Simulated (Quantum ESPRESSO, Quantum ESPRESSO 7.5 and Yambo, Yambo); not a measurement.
**Ti2CO2 (MXene monolayer): G0W0 on several meshes in Yambo**

Wanted: mesh dependence of G0W0 for Ti2CO2 (MXene monolayer).

Main program and level: Quantum ESPRESSO 7.5 and Yambo 5.3.0; PBE and many-body steps on it, plane waves.

### Step 1. Starting point

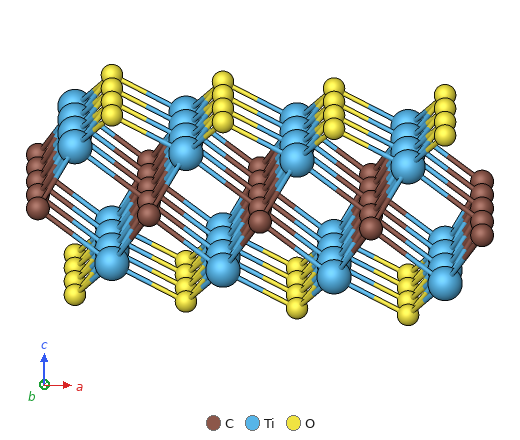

Start, viewed nearly edge on; carbon brown, titanium blue, oxygen yellow. 4×4×1 cells are drawn. Some periodic images of atoms are drawn too.

The cell holds 5 atoms: 1 C, 2 Ti and 2 O. Cell: a = 3.029 Å, b = 3.029 Å, c = 18.000 Å, α = 90.0°, β = 90.0°, γ = 120.0°. Vacuum lies along c.

The structure was relaxed with PBE. The runs that relaxed it are not among those shown.

### Step 2. Empty states on the mesh, 6×6×1 mesh, 210 bands

This step: Quantum ESPRESSO 7.5; DFT, PBE, plane waves, norm-conserving pseudopotentials.

The sums over transitions need many empty states on a uniform mesh; this step solves for them.

Contents of pw.in:

```
&control
  calculation = 'nscf'
  prefix = 'x'
  outdir = 'o'
  pseudo_dir = 'pseudo'
/
&system
  ibrav = 0
  nat = 5
  ntyp = 3
  ecutwfc = 76.0
  nbnd = 210
  force_symmorphic = .true.
/
&electrons
  conv_thr = 1e-9
  electron_maxstep = 80
  diago_full_acc = .true.
  diago_thr_init = 5e-6
/
ATOMIC_SPECIES
  C 12.011 C.upf
  Ti 47.867 Ti.upf
  O 15.999 O.upf
CELL_PARAMETERS angstrom
  3.0291313401 -0.0000000000 0.0000000000
  -1.5145656700 2.6233046919 0.0000000000
  0.0000000000 0.0000000000 18.0000000000
ATOMIC_POSITIONS crystal
  C 0.0000000000 0.0000000000 0.5000000000
  Ti 0.3333333333 0.6666666667 0.5725987754
  Ti 0.6666666667 0.3333333333 0.4274012246
  O 0.6666666667 0.3333333333 0.6228030389
  O 0.3333333333 0.6666666667 0.3771969611
K_POINTS automatic
  6 6 1 0 0 0
```

Command:

```
$ OMP_NUM_THREADS=1 mpirun -n 4 pw.x -nk 4 -in pw.in > pw.out
```

The log of the run:

```text
Program PWSCF v.7.5 starts

     This program is part of the open-source Quantum ESPRESSO suite
     for quantum simulation of materials; please cite
         "P. Giannozzi et al., J. Phys.:Condens. Matter 21 395502 (2009);
         "P. Giannozzi et al., J. Phys.:Condens. Matter 29 465901 (2017);
         "P. Giannozzi et al., J. Chem. Phys. 152 154105 (2020);
     in publications or presentations arising from this work. More details at

     Atomic positions and unit cell read from directory:
     o/x.save/

     Message from routine setup:
[...]
k = 0.0000 0.3849 0.0000 ( 10776 PWs)   bands (ev):

[...]
28.9459  29.3169  30.4296  30.6263  31.0888  31.6905  31.8029  32.1788
     [... 15 further rows ...]
    67.1157  67.4274  67.6699  67.6915  68.1011  68.1150  68.4023  68.4930
    68.7929  69.0088

          k = 0.0000-0.5774 0.0000 ( 10810 PWs)   bands (ev):

     [... further k-points ...]

     highest occupied, lowest unoccupied level (ev):     0.7887    1.1335

     XML data file, pseudopotentials, collected wavefunctions

=------------------------------------------------------------------------------=
   JOB DONE.
=------------------------------------------------------------------------------=
```

Elapsed: 49 s, on 4 MPI ranks of Arm Neoverse V1, shared host; peak memory 1 GiB.

This step gave:

```yaml
gap: 0.3448 eV
k_of_the_valence_top: 0, 0, 0
k_of_the_conduction_bottom: 0, -0.5, 0
least_direct_gap: 0.6500 eV
k_points_computed: 7
lowest_point_of_the_top_converged_band_above_the_valence_top: 64.9001 eV
```

On this mesh the gap is 0.345 eV.

The density comes from a self-consistent run that is not shown.

### Step 3. Conversion and set-up

This step: Yambo 5.3.0; conversion and set-up on PBE, plane waves, norm-conserving pseudopotentials.

The states are converted to the many-body program's format and the q mesh is built.

Command:

```
$ (cd o/x.save; p2y > p2y.log; mv SAVE ../..); yambo > setup.log
```

The log of the run:

```text
 Yambo, version 5.3.0

 [02] CORE Variables Setup
 =========================

  [02.01] Unit cells
  ==================

  Cell kind             :  HCP
  Atoms in the cell     :  C  Ti  O
  number of C  atoms    :  1
  number of Ti atoms    :  2
  number of O  atoms    :  2

  List of atomic masses
  Mass of C     :  12.01100
  Mass of Ti    :  47.86700
  Mass of O     :  15.99900

  List of atomic coordinates    : [cc]
  C1       :   0.00000   0.00000  17.00754  order 1
  Ti1       : -0.22322E-09   3.3049       19.477      order 2
[...]
BZ  Q-points                                      :   36

 K/Q-points units:
 rlu = crystal or reduced units; cc = cartesian coordinates; iku = interal k-units

 Q [1]          [rlu]:  0.000000  0.000000  0.000000
 Q [2]          [rlu]:  0.24094E-17  0.16667       0.0000
 Q [3]          [rlu]:  0.48188E-17  0.33333       0.0000
 Q [4]          [rlu]: -0.72281E-17 -0.50000       0.0000
 Q [5]          [rlu]:  0.166667  0.166667  0.000000
 Q [6]          [rlu]:  0.166667  0.333333  0.000000
 Q [7]          [rlu]:  0.333333  0.333333  0.000000

  [03.01] X indexes
  =================

   [03.01.01] Sigma indexes
   ========================

 [06] Game Over & Game summary
```

### Step 4. 6×6×1

Now the one-shot GW correction: screening in the RPA, then the self-energy of the levels asked for.

This step: G0W0 on PBE, plane waves, norm-conserving pseudopotentials.

Contents of gw2.in:

```
HF_and_locXC
gw0
dyson
ppa
em1d
rim_cut
rim_w
RandQpts= 3000000
RandGvec= 100 RL
CUTGeo= "slab z"
RandGvecW= 9 RL
EXXRLvcs= 76 Ry
VXCRLvcs= 304 Ry
Chimod= "HARTREE"
% BndsRnXp
 1 | 108 |
%
NGsBlkXp= 9.5 Ry
% LongDrXp
 1 | 1 | 0 |
%
% GbndRnge
 1 | 108 |
%
DysSolver= "n"
ExtendOut
PPAPntXp= 27.21138 eV
% QPkrange
 1 | 1 | 19 | 22 |
 4 | 4 | 19 | 22 |
%
```

Command:

```
$ OMP_NUM_THREADS=1 mpirun -n 4 yambo -F gw2.in -J gw2 -C gw2 > gw2.log
```

The log of the run:

```text
 Yambo, version 5.3.0

 [02] CORE Variables Setup
 =========================

  [... cell, symmetries and grids as in the set-up ...]

  [02.05] Energies & Occupations
  ==============================

  [X] === General ===
  [X] Electronic Temperature                        :  0.000000  0.000000 [eV K]
  [X] Bosonic    Temperature                        :  0.000000  0.000000 [eV K]
  [X] Finite Temperature mode                       : no
  [X] El. density                                   :  0.27965E+24 [cm-3]
  [X] Fermi Level                                   :  0.788701 [eV]

  [X] === Gaps and Widths ===
  [X] Conduction Band Min                           :  0.344791 [eV]
  [X] Valence Band Max                              :  0.000000 [eV]
  [X] Filled Bands                                  :  20
  [X] Empty Bands                                   :   21  210
  [X] Direct Gap                                    :  0.649980 [eV]
  [X] Direct Gap localized at k                     :  1
  [X] Indirect Gap                                  :  0.344791 [eV]
  [X] Indirect Gap between kpts                     :   1   4
  [X] Last valence band width                       :  2.814655 [eV]
  [X] 1st conduction band width                     :  0.804903 [eV]

 [03] Transferred momenta grid and indexing
 ==========================================

 IBZ Q-points                                      :   7
 BZ  Q-points                                      :   36

 K/Q-points units:
 rlu = crystal or reduced units; cc = cartesian coordinates; iku = interal k-units

 Q [1]          [rlu]:  0.000000  0.000000  0.000000
 Q [2]          [rlu]:  0.24094E-17  0.16667       0.0000
 Q [3]          [rlu]:  0.48188E-17  0.33333       0.0000
 Q [4]          [rlu]: -0.72281E-17 -0.50000       0.0000
 Q [5]          [rlu]:  0.166667  0.166667  0.000000
 Q [6]          [rlu]:  0.166667  0.333333  0.000000
 Q [7]          [rlu]:  0.333333  0.333333  0.000000

 [04] Coloumb potential Random Integration (RIM)
 ===============================================

 Performing RIM of v_slab

  [04.01] RIM initialization
  ==========================

  * Diagonal components only detected *

  8 x (sBL volume)        :  0.057107 [a.u.]
  sBZ random points       :  3000000
  Points outside the sBZ  :  24000829
  RL volume               :  0.256983 [a.u.]
  Integrated volume       :  0.256974 [a.u.]

  [04.02] RIM integrals
  =====================

  Gamma point sphere radius             :  0.049601 [a.u.]
  Points outside the sphere             :  2398884
  [Int_sBZ(q=0) 1/q^2]*(Vol_sBZ)^(-1/3) =:  7.639465
                                 should be <:  7.795600

  Summary of Coulomb integrals for non-metallic bands |Q|[au] RIM/Bare

  Q [1] 0.100000E-4 0.979971 * Q [2] 0.211242 1.100309
  Q [5] 0.365883 1.045735 * Q [3] 0.422485 1.035030
  Q [6] 0.558895 1.020295 * Q [4] 0.633727 1.015708
  Q [7] 0.731765 1.011777
  Non-periodic chartesian directions : none
  Optical renormalization            :  34.01507 [au]
  Polarizability dimension           : length

 [05] Coloumb potential CutOffslab
 =================================

 Cut directionsZ
 Slab Cutoff:Z
 Symmetry test passed : yes

 [06] Dipoles
 ============

  [06.01] Setup: observables and procedures
  =========================================

  [WARNING] [x,Vnl] slows the Dipoles computation. To neglect it rename the ns.kb_pp file

 [07] Dynamic Dielectric Matrix (PPA)
 ====================================

 [WR./gw2//ndb.pp]---------------------------------------------------------------
  Brillouin Zone Q/K grids (IBZ/BZ)                :    7   36    7   36
  RL vectors                                       :  13559 [WF]
  Coulomb cutoff potential                         : slab z
  Electronic Temperature                           :  0.000000 [K]
  Bosonic    Temperature                           :  0.000000 [K]
  PPA    diel. fun.  energies                      : Perdew, Burke & Ernzerhof(X)+Perdew, Burke & Ernzerhof(C)
[...]
RL vectors in the sum                            :  13559
  [r,Vnl] included                                 : yes
  Field direction                                  :  0.707107E-5  0.707107E-5   0.00000
  BZ energy Double Grid                            : no
  BZ energy DbGd points                            : 0
  BZ Q point size factor                           : -1.000000
  X Optical Averaged directions                    : none

 [08] Local Exchange-Correlation + Non-Local Fock
 ================================================

 [VXC] Plane waves :   86337
 [EXS] Plane waves :  10745

 QP @ state[ 1 ] K range:  1  1
 QP @ state[ 1 ] b range:  19  22
 QP @ state[ 2 ] K range:   4   4
 QP @ state[ 2 ] b range:  19  22

 [xc] Functional : Perdew, Burke & Ernzerhof(X)+Perdew, Burke & Ernzerhof(C)
 [xc] LIBXC used to calculate xc functional
  PP Number of Atomic Species                      :  3
  NLCC RL compoments                               :   86337
  PP Number of Atomic Species                      :  3
  NLCC RL compoments                               :   86337

 [xc] E_xc :  -23.30738 [Ha]
      E_xc :  -46.61476 [Ry]

  Local XC kind (lXC) : Perdew, Burke & Ernzerhof(X)+Perdew, Burke & Ernzerhof(C)
  Non-Local XC kind (nlXC) : Hartree-Fock

  Corrections @ K [1] :  [eV]
 <19|nlXC|19> = -18.55552 -0.98480E-18 <19|lXC|19> = -17.48486 -0.94408E-16
 <20|nlXC|20> = -18.55552 -0.88998E-17 <20|lXC|20> = -17.48486  0.37763E-15
 <21|nlXC|21> = -12.65436  0.10735E-17 <21|lXC|21> = -19.72584  0.75527E-15
 <22|nlXC|22> = -12.65439  0.48751E-17 <22|lXC|22> = -19.72584  0.37763E-15

  Corrections @ K [4] :  [eV]
 <19|nlXC|19> = -19.73204 -0.40741E-17 <19|lXC|19> = -16.90707 -0.84083E-16
 <20|nlXC|20> = -18.51106  0.25058E-17 <20|lXC|20> = -16.60087  0.14161E-15
 <21|nlXC|21> = -13.13932 -0.12436E-17 <21|lXC|21> = -18.76925 -0.18882E-15
 <22|nlXC|22> = -12.21164  0.76559E-18 <22|lXC|22> = -20.23535  0.000000

 [09] Dyson equation: Newton solver
 ==================================

  [09.01] RIM-W interpolation
  ===========================

  [WARNING] RIM-W works only for 2D semiconductors with slab cutoff
  Found compatible q grid: 2D
  q_min[ 1 ]:  0.16667      0.38375E-11   0.0000     [rlu]
   0.166667  0.083333  0.000000 [iku]
  q_min[ 2 ]:  0.73362E-11  0.16667       0.0000     [rlu]
   0.73362E-11  0.16667       0.0000     [iku]
  G-vectors :   9
  G-vectors loaded:   65
  Number of interpolated frequencies:  2

  Evaluating coefficients q = 0
  Evaluating coefficients q = 0

  [09.02] RIM-W integrals
  =======================

  8 x (sBL volume)        :  0.057107 [a.u.]
  sBZ random points       :  3000000
  Points outside the sBZ  :  24000829
  RL volume               :  0.256983 [a.u.]
  Integrated volume       :  0.256974 [a.u.]

  [09.03] RIM integrals
  =====================

  Comparison between head Wc = W - v averages: < Wc > [au] RIM-W/RIM

   < -Wc [Q = 1] > 0.568826E-1 0.246939E-3 * < -Wc [Q = 2] > 0.004545 0.004318
   < -Wc [Q = 3] > 0.745537E-3 0.729630E-3 * < -Wc [Q = 4] > 0.253113E-3 0.250686E-3
   < -Wc [Q = 5] > 0.001091 0.001061 * < -Wc [Q = 6] > 0.355193E-3 0.351159E-3
   < -Wc [Q = 7] > 0.169244E-3 0.168094E-3

  Comparison between head Wc = W - v averages: < Wc > [au] RIM-W/RIM

   < -Wc [G = 1,G`=0] > 0.568826E-1 0.246939E-3 * < -Wc [G = 2,G`=0] >-0.003511 0.000000
   < -Wc [G = 3,G`=0] >-0.003511 0.000000 * < -Wc [G = 4,G`=0] > 0.125886E-3  0.00000
   < -Wc [G = 5,G`=0] > 0.125866E-3  0.00000 * < -Wc [G = 6,G`=0] > 0.172880E-3  0.00000
   < -Wc [G = 7,G`=0] > 0.172890E-3  0.00000 * < -Wc [G = 8,G`=0] >-0.567497E-4  0.00000
   < -Wc [G = 9,G`=0] >-0.567474E-4  0.00000

 [10] G0W0 (W PPA)
 =================

 [  GW  ] Bands range     :    1  108
 [GW/PPA] G damping       :  0.100000 [eV]

 QP @ state[ 1 ] K range:  1  1
 QP @ state[ 1 ] b range:  19  22
 QP @ state[ 2 ] K range:   4   4
 QP @ state[ 2 ] b range:  19  22

  Sc/G bands                                       :    1  108
  Sc/G damping                                     :  0.100000 ev
  Sc bands terminator                              : no
  Sx RL components                                 :  10745

  QP @ state[ 1 ] K range                          :  1  1
  QP @ state[ 1 ] b range                          :  19  22
  QP @ state[ 2 ] K range                          :   4   4
  QP @ state[ 2 ] b range                          :  19  22
  GF energies kind                                 : Perdew, Burke & Ernzerhof(X)+Perdew, Burke & Ernzerhof(C)
  GF WF`s kind                                     : Perdew, Burke & Ernzerhof(X)+Perdew, Burke & Ernzerhof(C)
  Xs energies kind                                 : Perdew, Burke & Ernzerhof(X)+Perdew, Burke & Ernzerhof(C)
  Xs WF`s kind                                     : Perdew, Burke & Ernzerhof(X)+Perdew, Burke & Ernzerhof(C)

 [14] Game Over & Game summary
```

Numbers from this step:

```
G0W0 gap on the points computed              : 0.9591 eV
starting gap on the mesh                     : 0.3448 eV
k of the valence top                         : 0, 0, 0
k of the conduction bottom                   : 0, -0.5, 0
least direct G0W0 gap on the computed points : 1.439 eV
Z at the valence top                         : 0.6592
Z at the conduction bottom                   : 0.6466
```

The gap on the mesh goes from 0.34 eV to 0.96 eV, a correction of +0.61 eV.

### Step 5. Empty states on the mesh, 9×9×1 mesh, 108 bands

This step: Quantum ESPRESSO 7.5; DFT, PBE, plane waves, norm-conserving pseudopotentials.

Edit pw.in of step 2 so:

```diff
@@ -11,3 +11,3 @@
   ecutwfc = 76.0
-  nbnd = 210
+  nbnd = 108
   force_symmorphic = .true.
@@ -35,2 +35,2 @@
 K_POINTS automatic
-  6 6 1 0 0 0
+  9 9 1 0 0 0
```

Command:

```
$ OMP_NUM_THREADS=1 mpirun -n 4 pw.x -nk 4 -in pw.in > pw.out
```

The log of the run:

```text
[banner, memory and clock lines left out]
Program PWSCF v.7.5 starts

     Atomic positions and unit cell read from directory:
     o/x.save/

     Message from routine setup:
     using ibrav=0 with symmetry is DISCOURAGED, use correct ibrav instead

     G-vector sticks info

     bravais-lattice index     =            0
     lattice parameter (alat)  =       5.7242  a.u.
     unit-cell volume          =     965.2414 (a.u.)^3
     number of atoms/cell      =            5
     number of atomic types    =            3
     number of electrons       =        40.00
[...]
37.6312  37.6312  37.9702  38.1811

          k = 0.0000 0.1283 0.0000 ( 10709 PWs)   bands (ev):

[...]
37.4375  37.7400  38.0197  38.1439

          k = 0.0000 0.2566 0.0000 ( 10770 PWs)   bands (ev):

[...]
34.4237  34.5236  34.9581  35.2125  35.3471  35.7164  35.9057  35.9721
    36.5912  36.7163  36.9920  37.0381  37.4887  37.6803  37.9434  38.3376
    38.8054  38.8807  38.9317  39.3932

          k = 0.0000 0.3849 0.0000 ( 10776 PWs)   bands (ev):

     [... further k-points ...]

     highest occupied, lowest unoccupied level (ev):     0.7887    1.1487

     XML data file, pseudopotentials, collected wavefunctions
```

It took 32 s on 4 MPI ranks; peak memory 0.69 GiB; 2.1 min of CPU time.

Numbers from this step:

```
gap                                                           : 0.3600 eV
k of the valence top                                          : 0, 0, 0
k of the conduction bottom                                    : 0, 0.4444, 0
least direct gap                                              : 0.6500 eV
k points computed                                             : 12
lowest point of the top converged band, above the valence top : 37.36 eV
```

On this mesh the gap is 0.360 eV.

(Continued in part 2 of 2.)

[Paths, hosts, dates, memory and timing lines, banners, echoed tables and standing remarks are left out of the program output.]

[Logs are printed without paths, hosts, clocks, repeated set-up lines and the standing remarks that a program may print on its own settings, such as how far it seeks lower states.]

[Runs of the session that timed out or met a known fault of the program may be left out.]

[Hosts, paths, dates, database ids (printed as entryN), source tags and the programs' standing remarks are cut or masked in the printed files.]
